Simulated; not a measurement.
# Short-range order in amorphous 62TiO₂–38Al₂O₃ (mol %)

Amorphous 62TiO₂–38Al₂O₃ (mol %) at 3.27 g/cm³. 90 atoms were held at 5000 K as a melt, then quenched to 300 K at 50 K/ps, with the pair potential of Pedone and co-workers (2006). After that cell and atoms were relaxed with PBE, which took the density from 3.31 to 3.27 g/cm³. g(r) compares the number of pairs at each distance with that of a uniform spread of atoms, here smoothed by 0.05 Å.

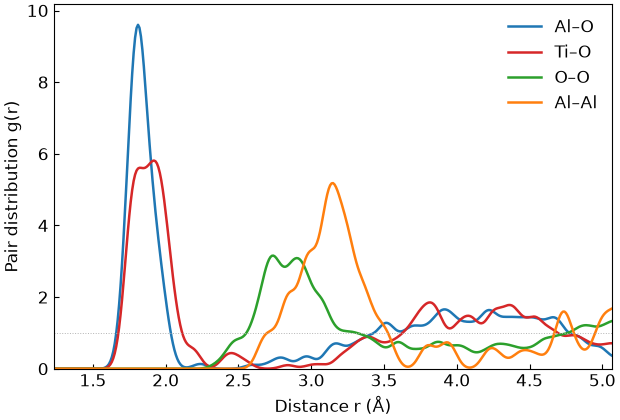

The Al–O bonds average 1.85 Å, with a spread of 0.08 Å. Any cutoff between 2.24 and 2.58 Å counts the same neighbours: 4.61 for each Al atom on average. The Ti–O bonds average 1.95 Å, with a spread of 0.18 Å. Any cutoff between 2.57 and 2.84 Å counts the same neighbours: 5.00 for each Ti atom on average. The curves end at 5.1 Å, half the width of the periodic box.

Values given without a source come from calculations.

The run (cell relaxation, PBE, Ti5Al6O19, 90 atoms, k-mesh 1×1×1, cutoff 420 eV) took 1.8 min on 4 threads of AMD EPYC 7B13 (Zen 3), shared host.
